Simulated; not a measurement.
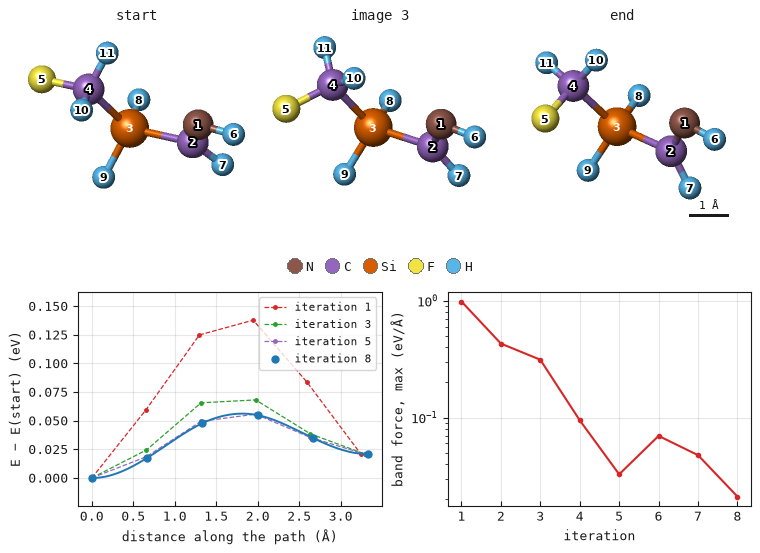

A nudged-elastic-band calculation for C$_{2}$H$_{6}$FNSi. Images are numbered from 0 (start) to 5 (end). The plot follows the band through its iterations. A ball-and-stick model, seen from a free direction.

These are results of RKS PBE-D4/6-31G*, not measurements. Run with 4 movable images; no climbing image; force threshold 0.03 eV/Å; iteration limit 60; starting path by image-dependent pair potential.

### Did the band converge, and can the barrier be trusted?

The run is converged, with reservations. The band converged in 8 iterations. The largest component of the band force went from 0.99 to 0.021 eV/Å. No image climbed, so unless symmetry puts the highest image on the saddle point, the true maximum along this path can be higher. The first iteration put the highest image at 0.138 eV. The highest point, image 3, lies 0.055 eV above the start and 0.034 eV above the end; the end is at +0.021 eV relative to the start.

The PBE-D4/6-31G* path search behind this (11 atoms in its input) needed 99 s (wall time) on one thread of Intel Xeon at 2.7 GHz, with a peak memory of 0.14 GiB. The host was shared, so the time is rough. The program was a development build.
